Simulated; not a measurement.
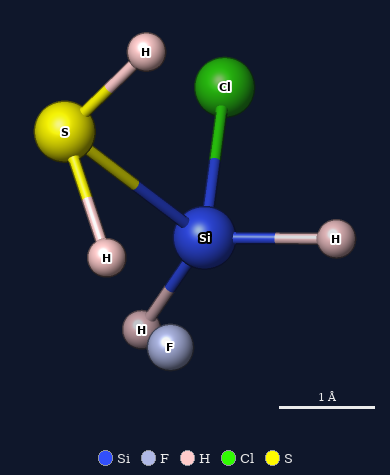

*The input geometry (ball-and-stick view, seen at an oblique angle).*

Run report: SiH4SClF, molecular dynamics (part 1 of 3)

The run: molecular dynamics of SiH4SClF. Method and program: RHF/6-31G*.

It belongs to a series of runs on one base structure; here: dynamics from the highest image of the converged band.

Input file
```yaml
crystal:
  periodic: [false, false, false]
  atoms:
    - { symbol: Si, position_ang: [0.042495, 0.25473, 0.076888] }
    - { symbol: F, position_ang: [0.641299, -0.470816, 1.730121] }
    - { symbol: H, position_ang: [1.213703, -0.368979, -0.523461] }
    - { symbol: Cl, position_ang: [-0.506535, 1.431191, -1.627415] }
    - { symbol: H, position_ang: [-1.252576, -0.356207, 0.331091] }
    - { symbol: S, position_ang: [0.472699, 2.041259, 1.470803] }
    - { symbol: H, position_ang: [1.631917, 2.422177, 0.948162] }
    - { symbol: H, position_ang: [0.8439, 0.714246, 2.100411] }
basis:
  gaussian: { orbitals: "6-31G*" }
hamiltonian:
  xc: hf
md:
  timestep: 0.5
  n_steps: 200
  ensemble: nve
  temperature: 100.0
  initial_velocities: maxwell_boltzmann
  seed: 3550
```

Machine: 1 thread of Arm Neoverse V1, 24 GiB of memory available, shared host.

Command:
```bash
dft run input.yaml --threads 1 --pin off --max-ram 2048MiB --backend cpu --events-out ev --progress --plain --runs-dir out
```

Output
```
Engine: dft, aarch64-unknown-linux-gnu
Functional definition: HF
  exchange = exact_x
  correlation = 0
812 factors; integrals over basis functions are off by at most 6.2e-4 eV
mean field evaluation 1: about -33948.6806 eV, gradient 2.9e1 eV
mean field evaluation 2: about -33948.7677 eV, gradient 2.9e1 eV
mean field evaluation 4: about -33950.9494 eV, gradient 2.6e0 eV
mean field evaluation 8: about -33950.9793 eV, gradient 1.5e-4 eV
mean field -33950.97933927 eV, -1247.6754779178 hartree, gradient 2.2e-5 eV, S^2 0.000000; 0 other end points of the search recorded, 0 dependent functions left out
the calculation of the forces begins
reference -33950.97933927 eV, -1247.6754779178 hartree; 30, 30 occupied and 50, 50 virtual orbitals, 812 factors
md step     0: t =     0.00 fs  T =   100.0 K  F+E_penalty+E_count = -33950.97933927 eV  E_kin = 0.077556 eV  conserved = -33950.90178327 eV  (33 SCF iters)
these checks for a lower state are left out or cut short: starts, cluster_reference, orbital_swaps, neighbouring_geometries, increment
812 factors; integrals over basis functions are off by at most 6.2e-4 eV
mean field evaluation 16: about -33950.9787 eV, gradient 2.2e-5 eV
mean field -33950.97867859 eV, -1247.6754536383 hartree, gradient 2.3e-5 eV, S^2 0.000000; 0 other end points of the search recorded, 0 dependent functions left out
the calculation of the forces begins
reference -33950.97867859 eV, -1247.6754536383 hartree; 30, 30 occupied and 50, 50 virtual orbitals, 812 factors
md step     1: t =     0.50 fs  T =    99.2 K  F+E_penalty+E_count = -33950.97867859 eV  E_kin = 0.076899 eV  conserved = -33950.90177933 eV  (25 SCF iters)
[... from here on the SCF iterations and repeated set-up lines of each step are left out, up to the last step ...]
md step     2: t =     1.00 fs  T =    96.9 K  F+E_penalty+E_count = -33950.97687745 eV  E_kin = 0.075113 eV  conserved = -33950.90176407 eV  (26 SCF iters)
md step     3: t =     1.50 fs  T =    93.4 K  F+E_penalty+E_count = -33950.97418242 eV  E_kin = 0.072442 eV  conserved = -33950.90174042 eV  (26 SCF iters)
md step     4: t =     2.00 fs  T =    89.3 K  F+E_penalty+E_count = -33950.97097127 eV  E_kin = 0.069258 eV  conserved = -33950.90171285 eV  (26 SCF iters)
md step     5: t =     2.50 fs  T =    85.1 K  F+E_penalty+E_count = -33950.96768164 eV  E_kin = 0.065995 eV  conserved = -33950.90168682 eV  (26 SCF iters)
md step     6: t =     3.00 fs  T =    81.3 K  F+E_penalty+E_count = -33950.96472669 eV  E_kin = 0.063060 eV  conserved = -33950.90166710 eV  (26 SCF iters)
md step     7: t =     3.50 fs  T =    78.3 K  F+E_penalty+E_count = -33950.96242063 eV  E_kin = 0.060764 eV  conserved = -33950.90165655 eV  (28 SCF iters)
md step     8: t =     4.00 fs  T =    76.4 K  F+E_penalty+E_count = -33950.96093476 eV  E_kin = 0.059280 eV  conserved = -33950.90165499 eV  (27 SCF iters)
md step     9: t =     4.50 fs  T =    75.6 K  F+E_penalty+E_count = -33950.96029886 eV  E_kin = 0.058639 eV  conserved = -33950.90165938 eV  (28 SCF iters)
md step    10: t =     5.00 fs  T =    75.8 K  F+E_penalty+E_count = -33950.96044877 eV  E_kin = 0.058784 eV  conserved = -33950.90166447 eV  (27 SCF iters)
md step    11: t =     5.50 fs  T =    76.9 K  F+E_penalty+E_count = -33950.96130961 eV  E_kin = 0.059646 eV  conserved = -33950.90166383 eV  (26 SCF iters)
md step    12: t =     6.00 fs  T =    79.0 K  F+E_penalty+E_count = -33950.96289619 eV  E_kin = 0.061245 eV  conserved = -33950.90165135 eV  (26 SCF iters)
md step    13: t =     6.50 fs  T =    82.2 K  F+E_penalty+E_count = -33950.96540911 eV  E_kin = 0.063787 eV  conserved = -33950.90162206 eV  (26 SCF iters)
md step    14: t =     7.00 fs  T =    87.3 K  F+E_penalty+E_count = -33950.96931181 eV  E_kin = 0.067738 eV  conserved = -33950.90157340 eV  (25 SCF iters)
md step    15: t =     7.50 fs  T =    95.3 K  F+E_penalty+E_count = -33950.97537718 eV  E_kin = 0.073872 eV  conserved = -33950.90150495 eV  (26 SCF iters)
md step    16: t =     8.00 fs  T =   107.4 K  F+E_penalty+E_count = -33950.98470161 eV  E_kin = 0.083283 eV  conserved = -33950.90141850 eV  (28 SCF iters)
md step    17: t =     8.50 fs  T =   125.5 K  F+E_penalty+E_count = -33950.99868064 eV  E_kin = 0.097361 eV  conserved = -33950.90132004 eV  (34 SCF iters)
md step    18: t =     9.00 fs  T =   151.8 K  F+E_penalty+E_count = -33951.01892416 eV  E_kin = 0.117700 eV  conserved = -33950.90122394 eV  (34 SCF iters)
md step    19: t =     9.50 fs  T =   188.1 K  F+E_penalty+E_count = -33951.04705509 eV  E_kin = 0.145895 eV  conserved = -33950.90116033 eV  (34 SCF iters)
md step    20: t =    10.00 fs  T =   236.1 K  F+E_penalty+E_count = -33951.08428267 eV  E_kin = 0.183094 eV  conserved = -33950.90118875 eV  (33 SCF iters)
md step    21: t =    10.50 fs  T =   295.5 K  F+E_penalty+E_count = -33951.13057299 eV  E_kin = 0.229163 eV  conserved = -33950.90141002 eV  (32 SCF iters)
md step    22: t =    11.00 fs  T =   362.7 K  F+E_penalty+E_count = -33951.18326211 eV  E_kin = 0.281300 eV  conserved = -33950.90196181 eV  (33 SCF iters)
md step    23: t =    11.50 fs  T =   428.5 K  F+E_penalty+E_count = -33951.23526811 eV  E_kin = 0.332324 eV  conserved = -33950.90294458 eV  (34 SCF iters)
md step    24: t =    12.00 fs  T =   476.9 K  F+E_penalty+E_count = -33951.27409962 eV  E_kin = 0.369889 eV  conserved = -33950.90421083 eV  (32 SCF iters)
md step    25: t =    12.50 fs  T =   489.6 K  F+E_penalty+E_count = -33951.28474767 eV  E_kin = 0.379690 eV  conserved = -33950.90505801 eV  (32 SCF iters)
md step    26: t =    13.00 fs  T =   459.1 K  F+E_penalty+E_count = -33951.26037101 eV  E_kin = 0.356079 eV  conserved = -33950.90429208 eV  (31 SCF iters)
md step    27: t =    13.50 fs  T =   408.5 K  F+E_penalty+E_count = -33951.21834136 eV  E_kin = 0.316827 eV  conserved = -33950.90151399 eV  (32 SCF iters)
md step    28: t =    14.00 fs  T =   391.7 K  F+E_penalty+E_count = -33951.20265100 eV  E_kin = 0.303773 eV  conserved = -33950.89887752 eV  (33 SCF iters)
md step    29: t =    14.50 fs  T =   454.0 K  F+E_penalty+E_count = -33951.25156847 eV  E_kin = 0.352070 eV  conserved = -33950.89949838 eV  (33 SCF iters)
md step    30: t =    15.00 fs  T =   583.6 K  F+E_penalty+E_count = -33951.35563086 eV  E_kin = 0.452644 eV  conserved = -33950.90298714 eV  (33 SCF iters)
md step    31: t =    15.50 fs  T =   718.7 K  F+E_penalty+E_count = -33951.46338176 eV  E_kin = 0.557418 eV  conserved = -33950.90596420 eV  (32 SCF iters)
md step    32: t =    16.00 fs  T =   801.5 K  F+E_penalty+E_count = -33951.52815553 eV  E_kin = 0.621589 eV  conserved = -33950.90656605 eV  (32 SCF iters)
md step    33: t =    16.50 fs  T =   814.3 K  F+E_penalty+E_count = -33951.53696165 eV  E_kin = 0.631571 eV  conserved = -33950.90539063 eV  (32 SCF iters)
md step    34: t =    17.00 fs  T =   774.9 K  F+E_penalty+E_count = -33951.50462872 eV  E_kin = 0.600975 eV  conserved = -33950.90365367 eV  (32 SCF iters)
md step    35: t =    17.50 fs  T =   714.9 K  F+E_penalty+E_count = -33951.45651666 eV  E_kin = 0.554431 eV  conserved = -33950.90208615 eV  (33 SCF iters)
md step    36: t =    18.00 fs  T =   665.1 K  F+E_penalty+E_count = -33951.41677941 eV  E_kin = 0.515848 eV  conserved = -33950.90093160 eV  (32 SCF iters)
md step    37: t =    18.50 fs  T =   649.2 K  F+E_penalty+E_count = -33951.40373345 eV  E_kin = 0.503503 eV  conserved = -33950.90022998 eV  (32 SCF iters)
md step    38: t =    19.00 fs  T =   681.5 K  F+E_penalty+E_count = -33951.42860516 eV  E_kin = 0.528580 eV  conserved = -33950.90002547 eV  (32 SCF iters)
md step    39: t =    19.50 fs  T =   766.0 K  F+E_penalty+E_count = -33951.49455131 eV  E_kin = 0.594088 eV  conserved = -33950.90046352 eV  (32 SCF iters)
md step    40: t =    20.00 fs  T =   893.1 K  F+E_penalty+E_count = -33951.59446476 eV  E_kin = 0.692673 eV  conserved = -33950.90179191 eV  (33 SCF iters)
md step    41: t =    20.50 fs  T =  1036.0 K  F+E_penalty+E_count = -33951.70771200 eV  E_kin = 0.803518 eV  conserved = -33950.90419351 eV  (33 SCF iters)
md step    42: t =    21.00 fs  T =  1149.4 K  F+E_penalty+E_count = -33951.79868976 eV  E_kin = 0.891405 eV  conserved = -33950.90728431 eV  (32 SCF iters)
md step    43: t =    21.50 fs  T =  1180.7 K  F+E_penalty+E_count = -33951.82498371 eV  E_kin = 0.915705 eV  conserved = -33950.90927895 eV  (31 SCF iters)
md step    44: t =    22.00 fs  T =  1107.4 K  F+E_penalty+E_count = -33951.76598377 eV  E_kin = 0.858889 eV  conserved = -33950.90709505 eV  (32 SCF iters)
md step    45: t =    22.50 fs  T =   985.9 K  F+E_penalty+E_count = -33951.66494397 eV  E_kin = 0.764620 eV  conserved = -33950.90032363 eV  (35 SCF iters)
md step    46: t =    23.00 fs  T =   940.3 K  F+E_penalty+E_count = -33951.62518281 eV  E_kin = 0.729251 eV  conserved = -33950.89593230 eV  (32 SCF iters)
md step    47: t =    23.50 fs  T =  1043.4 K  F+E_penalty+E_count = -33951.70927376 eV  E_kin = 0.809250 eV  conserved = -33950.90002402 eV  (32 SCF iters)
md step    48: t =    24.00 fs  T =  1227.2 K  F+E_penalty+E_count = -33951.85880199 eV  E_kin = 0.951789 eV  conserved = -33950.90701324 eV  (32 SCF iters)
md step    49: t =    24.50 fs  T =  1364.6 K  F+E_penalty+E_count = -33951.96787399 eV  E_kin = 1.058314 eV  conserved = -33950.90956028 eV  (32 SCF iters)
md step    50: t =    25.00 fs  T =  1393.7 K  F+E_penalty+E_count = -33951.98857055 eV  E_kin = 1.080896 eV  conserved = -33950.90767420 eV  (32 SCF iters)
md step    51: t =    25.50 fs  T =  1336.1 K  F+E_penalty+E_count = -33951.94063106 eV  E_kin = 1.036216 eV  conserved = -33950.90441524 eV  (32 SCF iters)
md step    52: t =    26.00 fs  T =  1248.5 K  F+E_penalty+E_count = -33951.86998614 eV  E_kin = 0.968290 eV  conserved = -33950.90169564 eV  (32 SCF iters)
md step    53: t =    26.50 fs  T =  1183.7 K  F+E_penalty+E_count = -33951.81804855 eV  E_kin = 0.918004 eV  conserved = -33950.90004426 eV  (33 SCF iters)
md step    54: t =    27.00 fs  T =  1175.4 K  F+E_penalty+E_count = -33951.81101971 eV  E_kin = 0.911577 eV  conserved = -33950.89944288 eV  (26 SCF iters)
md step    55: t =    27.50 fs  T =  1236.2 K  F+E_penalty+E_count = -33951.85860351 eV  E_kin = 0.958749 eV  conserved = -33950.89985486 eV  (27 SCF iters)
md step    56: t =    28.00 fs  T =  1357.3 K  F+E_penalty+E_count = -33951.95407424 eV  E_kin = 1.052691 eV  conserved = -33950.90138344 eV  (32 SCF iters)
md step    57: t =    28.50 fs  T =  1507.3 K  F+E_penalty+E_count = -33952.07312679 eV  E_kin = 1.168988 eV  conserved = -33950.90413913 eV  (32 SCF iters)
md step    58: t =    29.00 fs  T =  1632.5 K  F+E_penalty+E_count = -33952.17377993 eV  E_kin = 1.266079 eV  conserved = -33950.90770054 eV  (31 SCF iters)
md step    59: t =    29.50 fs  T =  1670.6 K  F+E_penalty+E_count = -33952.20575748 eV  E_kin = 1.295626 eV  conserved = -33950.91013175 eV  (31 SCF iters)
md step    60: t =    30.00 fs  T =  1591.6 K  F+E_penalty+E_count = -33952.14232794 eV  E_kin = 1.234419 eV  conserved = -33950.90790890 eV  (31 SCF iters)
md step    61: t =    30.50 fs  T =  1455.3 K  F+E_penalty+E_count = -33952.02901589 eV  E_kin = 1.128665 eV  conserved = -33950.90035091 eV  (31 SCF iters)
md step    62: t =    31.00 fs  T =  1400.7 K  F+E_penalty+E_count = -33951.98175786 eV  E_kin = 1.086336 eV  conserved = -33950.89542161 eV  (32 SCF iters)
md step    63: t =    31.50 fs  T =  1509.6 K  F+E_penalty+E_count = -33952.07091846 eV  E_kin = 1.170753 eV  conserved = -33950.90016593 eV  (32 SCF iters)
md step    64: t =    32.00 fs  T =  1703.1 K  F+E_penalty+E_count = -33952.22870865 eV  E_kin = 1.320832 eV  conserved = -33950.90787636 eV  (30 SCF iters)
md step    65: t =    32.50 fs  T =  1840.0 K  F+E_penalty+E_count = -33952.33731878 eV  E_kin = 1.426992 eV  conserved = -33950.91032670 eV  (31 SCF iters)
md step    66: t =    33.00 fs  T =  1856.8 K  F+E_penalty+E_count = -33952.34804238 eV  E_kin = 1.440081 eV  conserved = -33950.90796180 eV  (31 SCF iters)
md step    67: t =    33.50 fs  T =  1782.3 K  F+E_penalty+E_count = -33952.28660057 eV  E_kin = 1.382272 eV  conserved = -33950.90432855 eV  (31 SCF iters)
md step    68: t =    34.00 fs  T =  1680.0 K  F+E_penalty+E_count = -33952.20440628 eV  E_kin = 1.302959 eV  conserved = -33950.90144720 eV  (34 SCF iters)
md step    69: t =    34.50 fs  T =  1606.2 K  F+E_penalty+E_count = -33952.14547168 eV  E_kin = 1.245671 eV  conserved = -33950.89980112 eV  (32 SCF iters)
md step    70: t =    35.00 fs  T =  1594.5 K  F+E_penalty+E_count = -33952.13598345 eV  E_kin = 1.236654 eV  conserved = -33950.89932956 eV  (26 SCF iters)
md step    71: t =    35.50 fs  T =  1655.0 K  F+E_penalty+E_count = -33952.18357224 eV  E_kin = 1.283588 eV  conserved = -33950.89998464 eV  (26 SCF iters)
md step    72: t =    36.00 fs  T =  1773.9 K  F+E_penalty+E_count = -33952.27761669 eV  E_kin = 1.375751 eV  conserved = -33950.90186529 eV  (32 SCF iters)
md step    73: t =    36.50 fs  T =  1912.7 K  F+E_penalty+E_count = -33952.38838736 eV  E_kin = 1.483382 eV  conserved = -33950.90500566 eV  (32 SCF iters)
md step    74: t =    37.00 fs  T =  2011.2 K  F+E_penalty+E_count = -33952.46852852 eV  E_kin = 1.559840 eV  conserved = -33950.90868843 eV  (31 SCF iters)
md step    75: t =    37.50 fs  T =  2007.4 K  F+E_penalty+E_count = -33952.46730056 eV  E_kin = 1.556887 eV  conserved = -33950.91041362 eV  (31 SCF iters)
md step    76: t =    38.00 fs  T =  1887.1 K  F+E_penalty+E_count = -33952.37011739 eV  E_kin = 1.463537 eV  conserved = -33950.90657997 eV  (29 SCF iters)
md step    77: t =    38.50 fs  T =  1736.9 K  F+E_penalty+E_count = -33952.24550059 eV  E_kin = 1.347064 eV  conserved = -33950.89843645 eV  (32 SCF iters)
md step    78: t =    39.00 fs  T =  1701.0 K  F+E_penalty+E_count = -33952.21499716 eV  E_kin = 1.319257 eV  conserved = -33950.89574062 eV  (26 SCF iters)
md step    79: t =    39.50 fs  T =  1823.6 K  F+E_penalty+E_count = -33952.31676206 eV  E_kin = 1.414280 eV  conserved = -33950.90248174 eV  (32 SCF iters)
md step    80: t =    40.00 fs  T =  1991.2 K  F+E_penalty+E_count = -33952.45368923 eV  E_kin = 1.544321 eV  conserved = -33950.90936821 eV  (30 SCF iters)
md step    81: t =    40.50 fs  T =  2071.8 K  F+E_penalty+E_count = -33952.51698459 eV  E_kin = 1.606812 eV  conserved = -33950.91017300 eV  (31 SCF iters)
md step    82: t =    41.00 fs  T =  2030.6 K  F+E_penalty+E_count = -33952.48185672 eV  E_kin = 1.574826 eV  conserved = -33950.90703086 eV  (30 SCF iters)
md step    83: t =    41.50 fs  T =  1913.5 K  F+E_penalty+E_count = -33952.38741165 eV  E_kin = 1.484029 eV  conserved = -33950.90338312 eV  (31 SCF iters)
md step    84: t =    42.00 fs  T =  1787.1 K  F+E_penalty+E_count = -33952.28675325 eV  E_kin = 1.385982 eV  conserved = -33950.90077126 eV  (32 SCF iters)
md step    85: t =    42.50 fs  T =  1703.2 K  F+E_penalty+E_count = -33952.22038067 eV  E_kin = 1.320941 eV  conserved = -33950.89943924 eV  (32 SCF iters)
md step    86: t =    43.00 fs  T =  1689.6 K  F+E_penalty+E_count = -33952.20965814 eV  E_kin = 1.310371 eV  conserved = -33950.89928697 eV  (26 SCF iters)
md step    87: t =    43.50 fs  T =  1749.3 K  F+E_penalty+E_count = -33952.25703078 eV  E_kin = 1.356726 eV  conserved = -33950.90030493 eV  (27 SCF iters)
md step    88: t =    44.00 fs  T =  1861.2 K  F+E_penalty+E_count = -33952.34606614 eV  E_kin = 1.443460 eV  conserved = -33950.90260621 eV  (32 SCF iters)
md step    89: t =    44.50 fs  T =  1978.8 K  F+E_penalty+E_count = -33952.44075022 eV  E_kin = 1.534661 eV  conserved = -33950.90608914 eV  (32 SCF iters)
md step    90: t =    45.00 fs  T =  2037.2 K  F+E_penalty+E_count = -33952.48953812 eV  E_kin = 1.579964 eV  conserved = -33950.90957417 eV  (31 SCF iters)
```

The run behind this (8 atoms in its input) took 5.5 min of wall time on one thread of Arm Neoverse V1. The machine was shared, and the program was a development build.
